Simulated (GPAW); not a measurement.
## Collinear magnetic orders of 1 ML Ni on Au(111), fcc site, 3 substrate layers with GPAW

Aim: find out whether 1 ML Ni on Au(111), fcc site, 3 substrate layers carries moments, and which collinear order costs least.

Calculated with GPAW 26.7.0; PBE; plane waves with GPAW's PAW setups, scalar-relativistic.

## 1. The starting structure

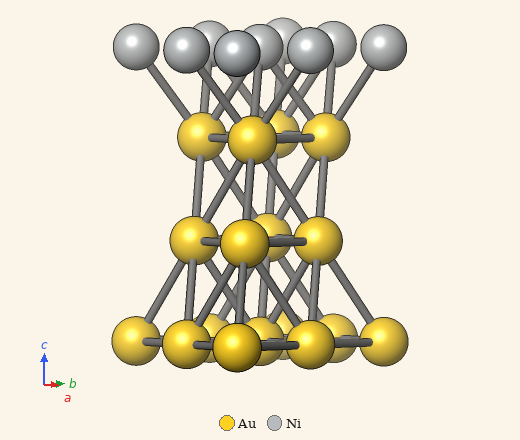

The cell as given, from the side, with the c axis up (gold yellow, nickel light grey). 2×2×1 cells are drawn. Bonds to atoms that aren't drawn are left out. Some periodic images of atoms are drawn too.

The cell holds 4 atoms: 3 Au and 1 Ni. Cell: a = 2.878 Å, b = 2.878 Å, c = 20.801 Å, α = 90.0°, β = 90.0°, γ = 120.0°. pseudomorphic film on the substrate's lattice, hard-sphere layer spacings, unrelaxed, 14 A of vacuum. Vacuum lies along c.

## 2. Start 1: ferro +

Parallel moments need no larger cell; this start tests for a ferromagnetic state only.

order1.py reads:

```python
import json
import numpy as np
from ase import Atoms
from ase.parallel import paropen, parprint
from gpaw import GPAW

atoms = Atoms(['Au', 'Au', 'Au', 'Ni'],
    cell=[[2.877925, 0.0, 0.0],
         [-1.438962, 2.492356, 0.0],
         [0.0, 0.0, 20.801065]],
    scaled_positions=[[0.0, 0.0, 0.336521],
         [0.666667, 0.333333, 0.449487],
         [0.333333, 0.666667, 0.562453],
         [0.0, 0.0, 0.663479]],
    pbc=True,
    magmoms=[0.0, 0.0, 0.0, 1.0])
atoms.calc = GPAW(mode={'name': 'pw', 'ecut': 500},
    xc='PBE',
    kpts={'size': (14, 14, 1), 'gamma': True},
    occupations={'name': 'fermi-dirac', 'width': 0.05},
    convergence={'density': 1e-05, 'energy': 1e-05},
    maxiter=250,
    symmetry={'tolerance': 1e-4},
    txt='order1.txt')
e = atoms.get_potential_energy(force_consistent=True)
res = {'free_energy': e, 'energy_sigma0': atoms.get_potential_energy(), 'fermi_energy': atoms.calc.get_fermi_level()}
res['moments'] = atoms.get_magnetic_moments().tolist()
res['total'] = atoms.get_magnetic_moment()
parprint('site moments (muB):', np.round(res['moments'], 3))
parprint(f"total moment: {res['total']:.3f} muB")
parprint(f'free energy: {e:.6f} eV')
atoms.calc.write('order1.gpw')
with paropen('results.json', 'w') as f:
    json.dump(res, f)
```

On the command line:

```sh
OMP_NUM_THREADS=1 mpirun -n 4 gpaw python order1.py > order1.log
```

Numbers of over 12 decimals in the logs are rounded to 6 here.

What it wrote:

```text
site moments (muB): [ 0.009  0.002 -0.004  0.716]
total moment: 0.689 muB
free energy: -15.033616 eV

--- order1.txt ---
Input parameters:
  mode=PW(ecut=500),
  convergence={'density': 1e-05, 'energy': 1e-05},
  kpts=MonkhorstPack(size=(14, 14, 1), gamma=True),
  maxiter=250,
  occupations=Occupations(name='fermi-dirac', width=0.05),
  symmetry=Symmetry(tolerance=0.0001),
  xc=XC(name='PBE')

Diagonalizing LCAO Hamiltonian
Converting LCAO to pw mode

       Ni

        Au

           Au

       Au

Atoms  # Å, Bohr magnetons
|   | symbol |         x |        y |         z |    initial magnetic moments |
|---|--------|-----------|----------|-----------|-----------------------------|
| 0 |     Au |  0.000000 | 0.000000 |  6.999995 | ( 0.0000,  0.0000,  0.0000) |
| 1 |     Au |  1.438964 | 0.830785 |  9.349808 | ( 0.0000,  0.0000,  0.0000) |
| 2 |     Au | -0.000001 | 1.661571 | 11.699621 | ( 0.0000,  0.0000,  0.0000) |
| 3 |     Ni |  0.000000 | 0.000000 | 13.801070 | ( 0.0000,  0.0000,  1.0000) |

Unit cell  # Å
| periodic |         x |        y |         z |   lengths |     angles |
|----------|-----------|----------|-----------|-----------|------------|
|      yes |  2.877925 | 0.000000 |  0.000000 |  2.877925 |  90.000000 |
|      yes | -1.438962 | 2.492356 |  0.000000 |  2.877925 |  90.000000 |
|      yes |  0.000000 | 0.000000 | 20.801065 | 20.801065 | 119.999993 |

Number of symmetries: 6

BZ-sampling:
  Number of BZ points: 196
  Number of IBZ points: 24

  Monkhorst-Pack size: [14, 14, 1]
  Monkhorst-Pack shift: [0.035714, 0.035714, 0.0]

K-points  # in reciprocal-cell coordinates
|     |                                coordinates |     weight |
|-----|--------------------------------------------|------------|
|   0 | (  0.00000000,   0.00000000,   0.00000000) | 0.00510204 |
|   1 | (  0.07142857,   0.00000000,   0.00000000) | 0.03061224 |
|   2 | (  0.14285714,  -0.07142857,   0.00000000) | 0.03061224 |
|   3 | (  0.14285714,   0.00000000,   0.00000000) | 0.03061224 |
|   4 | (  0.21428571,  -0.07142857,   0.00000000) | 0.06122449 |
|   5 | (  0.21428571,   0.00000000,   0.00000000) | 0.03061224 |
|   6 | (  0.28571429,  -0.14285714,   0.00000000) | 0.03061224 |
|   7 | (  0.28571429,  -0.07142857,   0.00000000) | 0.06122449 |
|   8 | (  0.28571429,   0.00000000,   0.00000000) | 0.03061224 |
|   9 | (  0.35714286,  -0.14285714,   0.00000000) | 0.06122449 |
| ... |                                            |            |
|  23 | (  0.50000000,   0.50000000,   0.00000000) | 0.01530612 |

Plane wave coefficients: 3816
Cutoff: 500.0 eV

Spin-components: 2 (collinear spins)
Bands:           34
Projectors:      24
Spin-degeneracy: 1
Datatype:        complex128

Parallelization:
  kpt:    4
  domain: 1
  band:   1

Density:
  Valence electrons: 49.0
  Components: 2
  Grid points: [ 15  15 108]
  Charge: 0.0  # |e|

Potential:
  Grid points: [ 15  15 108]

species:
  Au:
    name:    Gold
    Z:       79.0
    valence: 11
    core:    68
    charge:  0.0  # [|e|]
    compensation charges:
      type: gauss
      rc: 0.42  # [Å]
      lmax: 2
    cutoffs:
      filter: 2.33  # [Å]
      core: 2.81  # [Å]
    projectors
    | kind |    occ | energy [eV] | rcut [Å] |
    |------|--------|-------------|----------|
    |   6s |  1.000 |      -5.728 |    1.323 |
    |   6p |  0.000 |      -0.775 |    1.323 |
    |   5d | 10.000 |      -6.891 |    1.323 |
    |    s |        |      21.484 |    1.323 |
    |    p |        |      26.436 |    1.323 |
    |    d |        |      20.321 |    1.323 |

    Using partial waves for Au as LCAO basis

  Ni:
    name:    Nickel
    Z:       28.0
    valence: 16
    core:    12
    charge:  0.0  # [|e|]
    compensation charges:
      type: gauss
      rc: 0.36  # [Å]
      lmax: 2
    cutoffs:
      filter: 2.14  # [Å]
      core: 1.98  # [Å]
    projectors
    | kind |    occ | energy [eV] | rcut [Å] |
    |------|--------|-------------|----------|
    |   4s |  2.000 |      -5.642 |    1.164 |
    |   3p |  6.000 |     -71.394 |    1.207 |
    |   4p |  0.000 |      -1.226 |    1.207 |
    |   3d |  8.000 |      -8.875 |    1.138 |
    |    s |        |      21.570 |    1.164 |
    |    d |        |      18.337 |    1.138 |

    Using partial waves for Ni as LCAO basis

Reference energy: -1591162.811775  # eV

eigensolver:
  PPCG
  Converge bands: occupied
  niter=2

density mixing:
  MSR1-Mixer
  Pratt-step length: 0.05
  Maximum mixing coefficient: 0.75
  Old densities: 10
  SVD Regularization: 0.005
  Good broyden scale: 1.0
  Trust region scale: 1.0
  Backstep threshold: 4.0
  History deletion threshold: 6.0
  Fourier metric: weight=20.0, sigma=0.015

occupation numbers:
  Fermi-Dirac:
    width: 0.0500  # eV

poisson solver:
  ecut: 4000.0  # eV

xc functional:
  name: PBE with 2 nearest neighbor stencil

convergence criteria:
- Maximum integral of absolute [dens]ity change: 1e-05 electrons / valence electron
- Maximum [total energy] change in last 3 cyles: 1e-05 eV / valence electron
- Maximum integral of absolute [eigenst]ate change: 4e-08 eV^2 / valence electron
maximum number of iterations: 250

SCF iterations
|iter     |      energy | eigst |  dens |  magmom |
|---------|-------------|-------|-------|---------|
|iter:   1|       0s |  -21.196852 | +0.03 |       |  +1.0004|
|iter:   2|       3s |  -16.753039 | -1.04 | -0.90 |  +0.9524|
|iter:   3|       5s |  -16.230802 | -1.58 | -1.15 |  +0.9586|
|iter:   4|       8s |  -16.020682 | -1.62 | -1.06 |  +0.9025|
|iter:   5|      10s |  -15.288062 | -2.22 | -1.18 |  +0.9031|
|iter:   6|      13s |  -15.167189 | -2.24 | -1.31 |  +0.8528|
|iter:   7|      16s |  -15.127427 | -2.28 | -1.48 |  +0.8168|
|iter:   8|      18s |  -15.046317 | -3.29 | -1.57 |  +0.8047|
|iter:   9|      21s |  -15.013331 | -2.95 | -1.75 |  +0.7947|
|iter:  10|      23s |  -15.018790 | -4.11 | -2.02 |  +0.7762|
|iter:  11|      26s |  -15.010885 | -3.78 | -1.99 |  +0.7325|
|iter:  12|      28s |  -15.012478 | -4.16 | -2.39 |  +0.7081|
|iter:  13|      31s |  -15.012042 | -4.53 | -2.58 |  +0.6905|
|iter:  14|      33s |  -15.012466c| -5.34 | -3.08 |  +0.6854|
|iter:  15|      36s |  -15.013349 | -5.09 | -3.24 |  +0.6757|
|iter:  16|      38s |  -15.013756 | -5.26 | -3.35 |  +0.6722|
|iter:  17|      41s |  -15.014453 | -5.34 | -3.24 |  +0.6698|
|iter:  18|      43s |  -15.015056 | -4.99 | -3.46 |  +0.6680|
|iter:  19|      46s |  -15.015471 | -5.25 | -3.47 |  +0.6717|
|iter:  20|      48s |  -15.016185 | -4.84 | -3.32 |  +0.6767|
|iter:  21|      51s |  -15.016544 | -5.36 | -3.36 |  +0.6827|
|iter:  22|      53s |  -15.016504c| -6.27 | -3.41 |  +0.6836|
|iter:  23|      56s |  -15.016757c| -5.85 | -3.88 |  +0.6860|
|iter:  24|      58s |  -15.016777c| -6.56 | -4.12 |  +0.6882|
|iter:  25|      61s |  -15.016831c| -6.80 | -4.17 |  +0.6887|
|iter:  26|      63s |  -15.016849c| -7.46c| -4.88 |  +0.6891|
|iter:  27|      65s |  -15.016846c| -7.89c| -4.94 |  +0.6890|
|iter:  28|      66s |  -15.016838c| -7.66c| -5.32c|  +0.6888|

Converged in 28 steps
Energy contributions relative to reference atoms: (reference = -1591162.811775)

Energy contributions:
  Kinetic:         -14.380040
  Coulomb:          11.719951
  Zero:              0.570474
  External:          0.000000
  Xc:              -12.910445
  Entropy:          -0.033556
  Spinorbit:         0.000000
  ----------------------------
  Free energy:     -15.033616
  Extrapolated:    -15.016838

dipole moment: (-7.805370, -13.504598, 0.021386)  # |e|*Ang

Total magnetic moment: (0.000000, 0.000000, 0.688767)

Local magnetic moments
|        x |        y |         z |
|----------|----------|-----------|
| 0.000000 | 0.000000 |  0.008616 |  # Au   0
| 0.000000 | 0.000000 |  0.002207 |  # Au   1
| 0.000000 | 0.000000 | -0.004018 |  # Au   2
| 0.000000 | 0.000000 |  0.716122 |  # Ni   3

Fermi level: 1.126
Eigenvalues  # (at kpt = [0.000, 0.000, 0.000])
| band index |      eig [eV] | occ [0-1] |      eig [eV] | occ [0-1] |
|------------|---------------|-----------|---------------|-----------|
|          0 |       -62.199 |     1.000 |       -61.330 |     1.000 |
|        ... |               |           |               |           |
|         19 |        -1.033 |     1.000 |        -1.017 |     1.000 |
|         20 |        -1.033 |     1.000 |        -1.017 |     1.000 |
|         21 |        -0.730 |     1.000 |        -0.221 |     1.000 |
|         22 |        -0.240 |     1.000 |         0.507 |     1.000 |
|         23 |        -0.240 |     1.000 |         0.507 |     1.000 |
|         24 |         0.295 |     1.000 |         0.629 |     1.000 |
|         25 |         0.502 |     1.000 |         1.014 |     0.905 |
|         26 |         0.502 |     1.000 |         1.014 |     0.904 |
|         27 |         1.628 |     0.000 |         1.663 |     0.000 |
|         28 |         5.782 |     0.000 |         5.808 |     0.000 |
|         29 |         5.856 |     0.000 |         5.862 |     0.000 |
|         30 |         7.478 |     0.000 |         7.490 |     0.000 |
|         31 |         7.722 |     0.000 |         7.744 |     0.000 |
|         32 |        10.127 |     0.000 |        10.131 |     0.000 |
|         33 |        10.804 |     0.000 |        10.836 |     0.000 |

No gap
No difference between direct/indirect transitions
```

It took 72 s on 4 MPI ranks of Arm Neoverse V1, shared host; peak memory 0.97 GiB.

Spin moment in the augmentation sphere by atom:

```tsv
atom	spin moment in the augmentation sphere (μB)
Au1	0.009
Au2	0.002
Au3	-0.004
Ni4	0.716
```

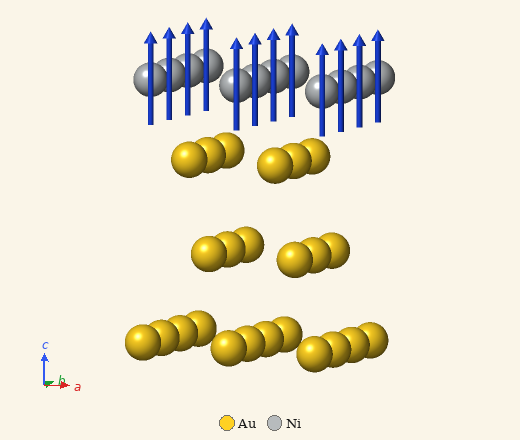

Spin moment in the augmentation sphere as arrows, the longest 0.716 μB. Up and down stand for the sign. Arrows give size and sign along the axis of quantisation, drawn up and down the page. 2×3×1 cells are drawn. Some periodic images of atoms are drawn too.

Numbers from this step:

```yaml
magnetization: 0.6888 μB
final_state: ferromagnetic
```

After 28 cycles the largest moment stands at 0.716 μB.

(Continued in part 2 of 2.)

[Logs and program files are shortened in this print: banners, set-up blocks, solver, clock and traceback lines can be left out without a mark of their own.]

[Logs are printed without paths, hosts, clocks, repeated set-up lines and the standing remarks that a program may print on its own settings, such as how far it seeks lower states.]

[Hosts, paths, dates, database ids (printed as entryN), source tags and the programs' standing remarks are cut or masked in the printed files.]

[Where a cell is said to come from a database of computed structures, the database is the Materials Project.]
